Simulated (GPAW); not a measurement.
# Si chain with an S atom on top of one atom: one junction, four ways to compute it

The conductance of a Si chain with an S atom on top of one atom at zero bias, for electrons of each energy, on one geometry (GPAW), by PBE and DZP basis; PBE and SZP basis; PBE and SZ basis; RPBE and DZP basis. SZ, SZP and DZP are atomic-orbital bases of growing size. The atoms stand where they were built, without relaxation. Both spins are treated alike.

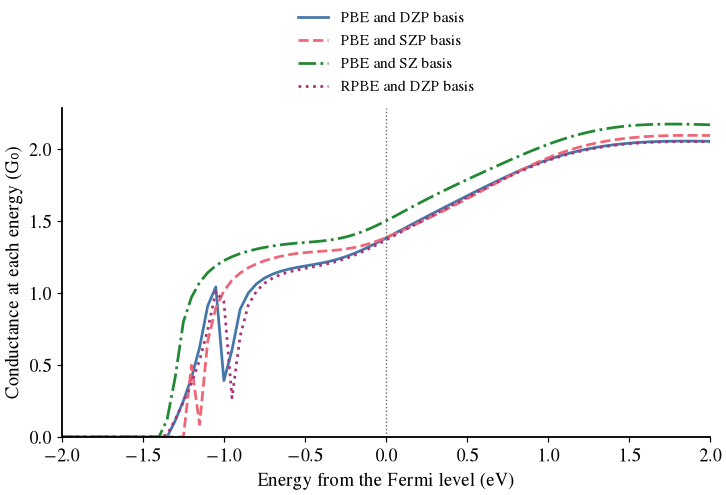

| run | conductance at the Fermi level (G₀ = 2e²/h) |
| --- | --- |
| PBE and DZP basis | 1.38 |
| PBE and SZP basis | 1.39 |
| PBE and SZ basis | 1.50 |
| RPBE and DZP basis | 1.37 |

At the Fermi level the conductances lie within 10 % of each other. The largest difference from the first one anywhere in the window is 0.83 G₀. Peaks and dips narrower than the step between energies can be missed or misdrawn.

Measured cost of this study's runs, whether or not they are used above (GPAW, transmission, Si11S, 12 atoms, k-mesh 1×1×3, transverse mesh 1×1), all on 1 thread of Arm Neoverse V2, shared host:

| level | basis | wall time |
| --- | --- | --- |
| PBE, LCAO | dzp | 27 s |
| PBE, LCAO | szp(dzp) | 22 s |
| PBE, LCAO | sz(dzp) | 16 s |
| RPBE, LCAO | dzp | 27 s |
